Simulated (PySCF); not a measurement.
# C4H3NO3: the cost of one run

Computed with PySCF 2.14.0, with density-fitted response routines of our own, on a single molecule in the gas phase. Atoms are numbered from 0 throughout.

## (1) The molecule as given

11 atoms, charge 0, multiplicity 1; geometry from: GFN2-xTB. The atoms were then displaced at random by about 0.01 Å, so the start is not that level's minimum.

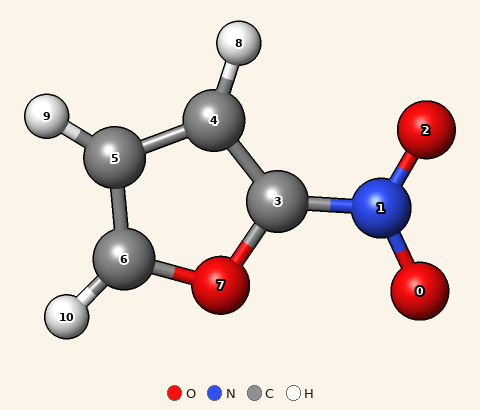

The starting geometry (oxygen red, nitrogen blue, carbon grey, hydrogen white), atoms numbered.

## (2) Geometry optimisation at PBE0-D3(BJ)/def2-SVP

What the job is given:

```
{"job": {"xc": "PBE0", "basis": "def2-SVP", "d3": "d3bj", "grid": 1, "shake": 0.01, "kind": "geom"}, "charge": 0, "multiplicity": 1}
O      2.596140    -1.096060    -0.486490
N      2.016670    -0.108390    -0.018220
O      2.554750     0.857140     0.468740
C      0.639680    -0.074620    -0.032770
C     -0.268130     0.873550     0.423330
C     -1.553450     0.381050     0.154800
C     -1.348160    -0.838890    -0.447680
O     -0.046320    -1.109690    -0.568210
H     -0.002370     1.810860     0.921560
H     -2.488600     0.843230     0.385720
H     -2.062090    -1.564020    -0.816430
```

Command:

```sh
OMP_NUM_THREADS=1 python probes_run.py task.json out
```

This one command runs all jobs of the session in turn.

**Question.** How long does this first job take on 1 thread of Arm Neoverse V2, shared host, and how much memory does it need?

About 66 s, with a peak of 0.53 GiB.
